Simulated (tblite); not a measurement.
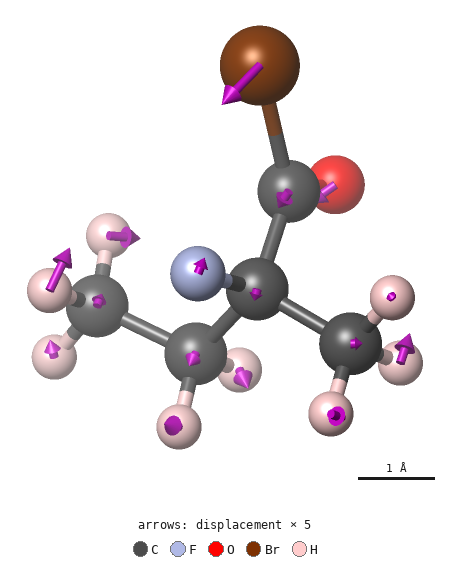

This is a relaxation of C5H8BrFO. The starting structure is drawn; purple arrows show the displacements, magnified 5 times. The two geometries are superimposed by the best rigid fit.

The picture is a ball-and-stick view, seen at a tilt.

Theory: tblite, GFN2-xTB geometry optimisation, gas phase. 

Q: What happened in the run?

A: The Br atom moves most after the best rigid fit: 0.16 Å. By element the largest moves are Br 0.16 Å, H 0.13 Å, O 0.09 Å, C 0.06 Å, F 0.05 Å. Some distances before and after: C–O 1.227 → 1.184 Å, C–C 1.510 → 1.530 Å, C–H 1.105 → 1.087 Å, C–C 1.549 → 1.535 Å. Among the angles between lasting bonds that change: C–C–Br 119.1° → 114.3°, O–C–Br 115.6° → 119.9°, C–C–H 113.0° → 110.0°. Over 54 geometry steps the energy falls by 3.95 kcal/mol.

Run time: the GFN2-xTB geometry optimisation behind this (16 atoms in its input) needed 0.35 s on one thread of Intel Xeon Platinum 8488C, with a peak memory of 0.18 GiB. The host was shared with other jobs.
